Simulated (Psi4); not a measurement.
## Excited-state calculation of BHO2

The run: excited-state calculation of BHO2, SMILES O=BO. Method and program: TDDFT (B3LYP)/def2-TZVP, RKS (Psi4 1.11).

The geometry comes from this level: PBE0-D4/def2-TZVP.

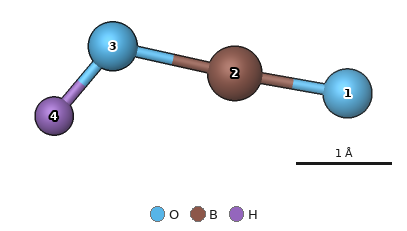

**Figure 1.** The structure as given in the input (ball-and-stick view, seen on its broad side; atoms are numbered from 1 in the order of the input).

### The input (bho2.inp)
```python
memory 1600 MB

molecule molecule1 {
  O     -2.93871310     0.98927163     0.80974764
  B     -0.80105490     0.24944385     0.46978591
  O      1.54333933    -0.57069729     0.20522426
  H      2.19642867    -0.66801819    -1.48475782
  units bohr
  symmetry c1
}

set basis def2-TZVP
set reference rks
set puream true
set scf_type pk
set dft_radial_points 99
set dft_spherical_points 590
set save_jk true

from psi4.driver.procrouting.response.scf_response import tdscf_excitations
e_tot, wfn = energy("b3lyp", return_wfn=True)
states = tdscf_excitations(wfn, states=8, tda=False)
```

Machine: 1 thread of Intel Xeon @ 2.50GHz (Skylake/Cascade Lake), 16 GiB of memory available, shared host.

Command:
```bash
psi4 -i bho2.inp -o bho2.out -n 1
```

### The program's output
```
Psi4 1.11 release

   => Loading Basis Set <=

    Name: DEF2-TZVP
    Role: ORBITAL
    Keyword: BASIS

         ---------------------------------------------------------
                                   SCF
                              RKS Reference
                        1 Threads,   1525 MiB Core
         ---------------------------------------------------------

  ==> Geometry <==

    Molecular point group: c1
    Full point group: C1

    Geometry (in Bohr), charge = 0, multiplicity = 1:

       Center              X                  Y                   Z               Mass
    ------------   -----------------  -----------------  -----------------  -----------------
         O           -2.281446004865     0.790029988118     0.357318535882    15.994914619570
         B           -0.143787804865     0.050202208118     0.017356805882    11.009305360000
         O            2.200606425135    -0.769938931882    -0.247204844118    15.994914619570
         H            2.853695765135    -0.867259831882    -1.937186924118     1.007825032230

  Running in c1 symmetry.

  Rotational constants: A =     25.46246  B =      0.31057  C =      0.30682 [cm^-1]
  Rotational constants: A = 763345.42150  B =   9310.56245  C =   9198.36948 [MHz]
  Nuclear repulsion =   54.005576512366055

  Charge       = 0
  Multiplicity = 1
  Electrons    = 22
  Nalpha       = 11
  Nbeta        = 11

  ==> Algorithm <==

  SCF Algorithm Type is PK.
  DIIS enabled.
  MOM disabled.
  Fractional occupation disabled.
  Guess Type is SAD.
  Energy threshold   = 1.00e-06
  Density threshold  = 1.00e-06
  Integral threshold = 1.00e-12

  ==> Primary Basis <==

  Basis Set: DEF2-TZVP
    Blend: DEF2-TZVP
    Number of shells: 37
    Number of basis functions: 99
    Number of Cartesian functions: 114
    Spherical Harmonics?: true
    Max angular momentum: 3

  ==> DFT Potential <==

   => LibXC <=

    Version 7.1.2

   => Composite Functional: B3LYP <=

    B3LYP Hyb-GGA Exchange-Correlation Functional

    Deriv               =              1
    GGA                 =           TRUE
    Meta                =          FALSE

    Exchange Hybrid     =           TRUE
    MP2 Hybrid          =          FALSE

   => Exchange Functionals <=

    0.0800   Slater exchange
    0.7200         Becke 88

   => Exact (HF) Exchange <=

    0.2000               HF

   => Correlation Functionals <=

    0.1900   Vosko, Wilk & Nusair (VWN5_RPA)
    0.8100   Lee, Yang & Parr

   => LibXC Density Thresholds  <==

    XC_HYB_GGA_XC_B3LYP:  1.00E-15

   => Molecular Quadrature <=

    Radial Scheme          =       TREUTLER
    Pruning Scheme         =           NONE
    Nuclear Scheme         =       TREUTLER

    Blocking Scheme        =         OCTREE
    BS radius alpha        =              1
    Pruning alpha          =              1
    Radial Points          =             99
    Spherical Points       =            590
    Total Points           =         226587
    Total Blocks           =           1685
    Max Points             =            256
    Max Functions          =             98
    Weights Tolerance      =       1.00E-15

  ==> Integral Setup <==

  Using in-core PK algorithm.
   Calculation information:
      Number of atoms:                   4
      Number of AO shells:              37
      Number of primitives:             66
      Number of atomic orbitals:       114
      Number of basis functions:        99

      Integral cutoff                 1.00e-12
      Number of threads:                 1

  Performing in-core PK
  Using 24507450 doubles for integral storage.
  We computed 231646 shell quartets total.
  Whereas there are 247456 unique shell quartets.

  ==> DiskJK: Disk-Based J/K Matrices <==

    J tasked:                  Yes
    K tasked:                  Yes
    wK tasked:                  No
    Memory [MiB]:              732
    Schwarz Cutoff:          1E-12

  Cached 50.0% of DFT collocation blocks in 0.266 [GiB].

  Minimum eigenvalue in the overlap matrix is 1.4330420661E-04.
  Reciprocal condition number of the overlap matrix is 2.4500504375E-05.
    Using symmetric orthogonalization.

  ==> Pre-Iterations <==

  SCF Guess: Superposition of Atomic Densities via on-the-fly atomic UHF (no occupation information).

   -------------------------
    Irrep   Nso     Nmo
   -------------------------
     A         99      99
   -------------------------
    Total      99      99
   -------------------------

  ==> Iterations <==

                        Total Energy        Delta E     RMS |[F,P]|

   @RKS iter SAD:  -175.34080276548292   -1.75341e+02   0.00000e+00
   @RKS iter   1:  -175.72216947801556   -3.81367e-01   1.01297e-02 ADIIS/DIIS
   @RKS iter   2:  -174.77050375465822    9.51666e-01   1.79580e-02 ADIIS/DIIS
   @RKS iter   3:  -176.02257994184811   -1.25208e+00   3.42967e-03 ADIIS/DIIS
   @RKS iter   4:  -176.06151485300506   -3.89349e-02   1.39383e-03 ADIIS/DIIS
   @RKS iter   5:  -176.06738714589716   -5.87229e-03   2.37495e-04 ADIIS/DIIS
   @RKS iter   6:  -176.06760816274320   -2.21017e-04   5.48145e-05 DIIS
   @RKS iter   7:  -176.06762032431629   -1.21616e-05   5.42510e-06 DIIS
   @RKS iter   8:  -176.06762042263915   -9.83229e-08   9.60804e-07 DIIS
  Energy and wave function converged.

  ==> Post-Iterations <==

   Electrons on quadrature grid:
      Ntotal   =   22.0000000411 ; deviation = 4.106e-08

    Orbital Energies [Eh]
    ---------------------

    Doubly Occupied:

       1A    -19.206219     2A    -19.114170     3A     -6.808035
       4A     -1.095879     5A     -0.979112     6A     -0.627974
       7A     -0.468203     8A     -0.437740     9A     -0.412896
      10A     -0.346050    11A     -0.335183

    Virtual:

      12A     -0.032383    13A      0.037913    14A      0.054718
      15A      0.058489    16A      0.124090    17A      0.144157
      18A      0.168040    19A      0.220651    20A      0.327708
      21A      0.366128    22A      0.380947    23A      0.407810
      24A      0.428507    25A      0.439484    26A      0.529910
      27A      0.574020    28A      0.595162    29A      0.637612
      30A      0.694652    31A      0.714479    32A      0.722882
      33A      0.790445    34A      0.855530    35A      0.857211
      36A      0.926873    37A      1.045024    38A      1.171033
      39A      1.336944    40A      1.407758    41A      1.486205
      42A      1.537494    43A      1.582506    44A      1.630843
      45A      1.662594    46A      1.683155    47A      1.706721
      48A      1.730555    49A      1.799130    50A      1.808601
      51A      1.897290    52A      1.986858    53A      2.016536
      54A      2.061631    55A      2.143136    56A      2.255837
      57A      2.297651    58A      2.393577    59A      2.409078
      60A      2.495721    61A      2.510668    62A      2.527404
      63A      2.762457    64A      2.888448    65A      2.963008
      66A      3.049170    67A      3.076401    68A      3.195716
      69A      3.198479    70A      3.716866    71A      4.065541
      72A      4.294947    73A      5.099832    74A      5.140936
      75A      5.170306    76A      5.175072    77A      5.307954
      78A      5.437138    79A      5.535964    80A      5.569333
      81A      5.665370    82A      5.695133    83A      5.847525
      84A      5.854438    85A      6.180487    86A      6.309918
      87A      6.383160    88A      6.428995    89A      6.477290
      90A      6.564496    91A      6.594251    92A      6.756455
      93A      6.843960    94A      6.924524    95A      7.077891
      96A      7.212722    97A     16.666951    98A     43.528399
      99A     43.686492

    Final Occupation by Irrep:
              A
    DOCC [    11 ]
    NA   [    11 ]
    NB   [    11 ]

  @RKS Final Energy:  -176.06762042263915

   => Energetics <=

    Nuclear Repulsion Energy =             54.0055765123660549
    One-Electron Energy =                -347.8851140422118533
    Two-Electron Energy =                 135.3424088948576696
    DFT Exchange-Correlation Energy =     -17.5304917876510586
    Empirical Dispersion Energy =           0.0000000000000000
    VV10 Nonlocal Energy =                  0.0000000000000000
    Total Energy =                       -176.0676204226391519

Computation Completed

Properties will be evaluated at   0.000000,   0.000000,   0.000000 [a0]

Properties computed using the SCF density matrix

 Multipole Moments:

 ------------------------------------------------------------------------------------
     Multipole            Electronic (a.u.)      Nuclear  (a.u.)        Total (a.u.)
 ------------------------------------------------------------------------------------

 L = 1.  Multiply by 2.5417464519 to convert [e a0] to [Debye]
 Dipole X            :         -0.2545615            1.4880401            1.2334786
 Dipole Y            :          0.0777626           -0.4555203           -0.3777577
 Dipole Z            :          0.1677316           -0.9694934           -0.8017618
 Magnitude           :                                                    1.5188786

 ------------------------------------------------------------------------------------

	total time  =         11 seconds =       0.18 minutes

******************************************************************************************
**********                               WARNING                                **********
**********       The names of excited state variables changed between 1.5       **********
**********     and 1.6. For a quick solution, remove the symmetry specifier     **********
**********   from the variable name. For full details, see 'Notes on Psivars'   **********
**********                        in the documentation.                         **********
******************************************************************************************

         ---------------------------------------------------------
                         TDSCF excitation energies
         ---------------------------------------------------------

  ==> Options <==

     Residual threshold  : 1.0000e-04
     Initial guess       : denominators
     Reference           : RHF
     Solver type         : RPA (Hamiltonian)

  ==> Requested Excitations <==

      8 singlet states with A symmetry

  ==> Seeking the lowest 8 singlet states with A symmetry

                        Generalized Hamiltonian Solver

  ==> Options <==

    Max number of iterations        = 60
    Eigenvector tolerance           = 1.0000e-04
    Max number of expansion vectors = 1600

  => Iterations <=
                              Max[D[value]]     Max[|R|]   # vectors
  HamiltonianSolver iter   1:   3.58860e-01  1.12260e-01     32
  HamiltonianSolver iter   2:   1.52839e-03  3.80669e-02     48
  HamiltonianSolver iter   3:   1.23200e-04  8.35358e-03     64
  HamiltonianSolver iter   4:   5.87547e-06  1.97164e-03     80
  HamiltonianSolver iter   5:   3.51094e-07  4.88865e-04     96
  HamiltonianSolver iter   6:   1.98368e-08  1.03452e-04    108
  HamiltonianSolver iter   7:   9.01578e-10  9.52230e-05    112      Converged

******************************************************************************************
**********                               WARNING                                **********
**********  Length-gauge rotatory strengths are **NOT** gauge-origin invariant  **********
******************************************************************************************

                                    Excitation Energy         Total Energy        Oscillator Strength             Rotatory Strength
     #   Sym: GS->ES (Trans)        au              eV              au          au (length)    au (velocity)    au (length)    au (velocity)
    ---- -------------------- --------------- --------------- --------------- --------------- --------------- --------------- ---------------
     1        A->A (1 A)       0.25884         7.04350        -175.80878       0.0072          0.0048          0.0000          0.0000
     2        A->A (1 A)       0.27181         7.39629        -175.79581       0.0171          0.0158         -0.0000         -0.0000
     3        A->A (1 A)       0.30778         8.37525        -175.75984       0.0011          0.0014         -0.0000         -0.0000
     4        A->A (1 A)       0.32813         8.92878        -175.73949       0.0032          0.0035         -0.0000         -0.0000
     5        A->A (1 A)       0.33925         9.23138        -175.72837       0.0098          0.0105          0.0000          0.0000
     6        A->A (1 A)       0.34151         9.29283        -175.72612       0.0010          0.0010         -0.0000         -0.0000
     7        A->A (1 A)       0.34552         9.40195        -175.72211       0.0585          0.0726          0.0000          0.0000
     8        A->A (1 A)       0.35741         9.72572        -175.71021       0.0494          0.0546         -0.0000         -0.0000

Contributing excitations and de-excitations
Only contributions with abs(coeff) > 1.00e-01 will be printed:

Excited State    1 (1 A):   0.25884 au   176.03 nm f = 0.0072
  Sums of squares: Xssq =  1.000313e+00; Yssq =  3.127815e-04; Xssq - Yssq =  1.000000e+00
     11a  ->  12a     0.995132 (99.029%)

Excited State    2 (1 A):   0.27181 au   167.63 nm f = 0.0171
  Sums of squares: Xssq =  1.000360e+00; Yssq =  3.596629e-04; Xssq - Yssq =  1.000000e+00
     10a  ->  12a     0.995546 (99.111%)

Excited State    3 (1 A):   0.30778 au   148.04 nm f = 0.0011
  Sums of squares: Xssq =  1.000401e+00; Yssq =  4.012731e-04; Xssq - Yssq =  1.000000e+00
     11a  ->  13a     0.965804 (93.278%)
     11a  ->  14a    -0.207720 ( 4.315%)

Excited State    4 (1 A):   0.32813 au   138.86 nm f = 0.0032
  Sums of squares: Xssq =  1.000357e+00; Yssq =  3.570196e-04; Xssq - Yssq =  1.000000e+00
     10a  ->  13a    -0.730672 (53.388%)
     10a  ->  14a     0.142785 ( 2.039%)
     11a  ->  15a     0.641470 (41.148%)
     11a  ->  17a     0.124193 ( 1.542%)

Excited State    5 (1 A):   0.33925 au   134.31 nm f = 0.0098
  Sums of squares: Xssq =  1.000100e+00; Yssq =  9.963418e-05; Xssq - Yssq =  1.000000e+00
      9a  ->  12a     0.962829 (92.704%)
     11a  ->  15a     0.231109 ( 5.341%)

Excited State    6 (1 A):   0.34151 au   133.42 nm f = 0.0010
  Sums of squares: Xssq =  1.000318e+00; Yssq =  3.175289e-04; Xssq - Yssq =  1.000000e+00
     10a  ->  15a     0.971826 (94.444%)
     10a  ->  17a     0.168789 ( 2.849%)
     11a  ->  13a     0.116845 ( 1.365%)
     11a  ->  14a     0.103108 ( 1.063%)

Excited State    7 (1 A):   0.34552 au   131.87 nm f = 0.0585
  Sums of squares: Xssq =  1.000344e+00; Yssq =  3.439019e-04; Xssq - Yssq =  1.000000e+00
      8a  ->  12a    -0.248831 ( 6.192%)
     10a  ->  15a     0.129767 ( 1.684%)
     11a  ->  13a    -0.186965 ( 3.496%)
     11a  ->  14a    -0.934788 (87.383%)

Excited State    8 (1 A):   0.35741 au   127.48 nm f = 0.0494
  Sums of squares: Xssq =  1.000418e+00; Yssq =  4.184664e-04; Xssq - Yssq =  1.000000e+00
      8a  ->  12a    -0.962520 (92.644%)
     11a  ->  14a     0.245374 ( 6.021%)

******************************************************************************************
**********                               WARNING                                **********
**********       The names of excited state variables changed between 1.5       **********
**********     and 1.6. For a quick solution, remove the symmetry specifier     **********
**********   from the variable name. For full details, see 'Notes on Psivars'   **********
**********                        in the documentation.                         **********
******************************************************************************************

    Psi4 run time: 0:01:17.98
```

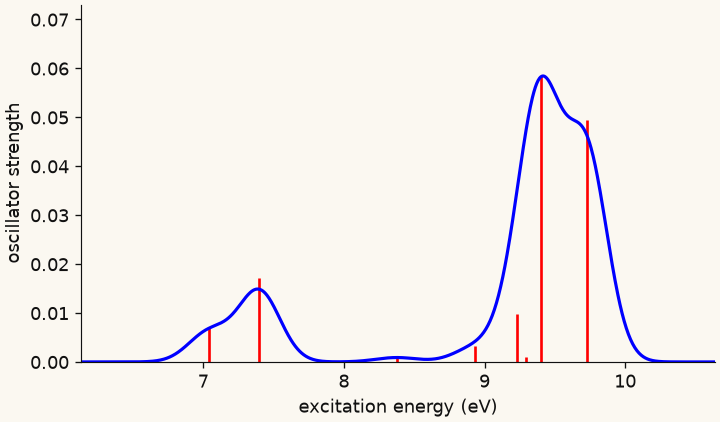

**Figure 2.** Computed excitations as sticks (degenerate states added up, dark ones marked on the axis), with a Gaussian envelope of 0.35 eV full width at half maximum, scaled to the tallest. Of the 8 states the lowest lies at 7.04 eV (f = 0.007); the strongest line is at 9.40 eV, or 132 nm (f = 0.058).

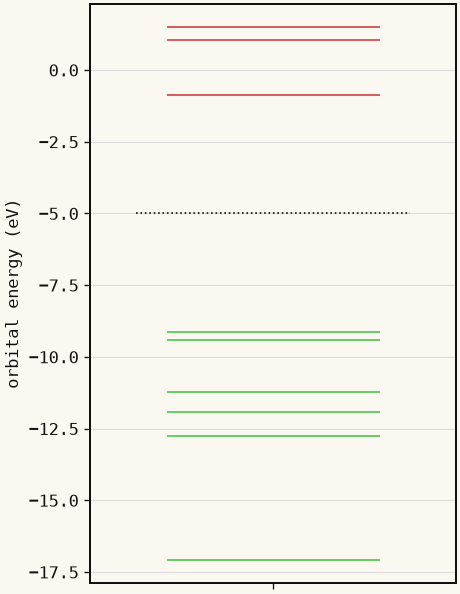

**Figure 3.** Orbital energies near the frontier; the dotted line parts filled from empty levels, and levels within 0.02 eV of each other stand side by side. Highest filled −9.12 eV, lowest empty −0.88 eV, 8.24 eV apart.

### Results in brief

| quantity | value |
| --- | --- |
| outcome | converged |
| total energy | −176.067620 hartree |
| basis functions | 99 |
| HOMO | −9.12 eV |
| LUMO | −0.88 eV |
| dipole moment | 3.86 D |
| lowest excitation | 7.04 eV |
| wall time | 80 s |
| peak memory | 0.69 GiB |
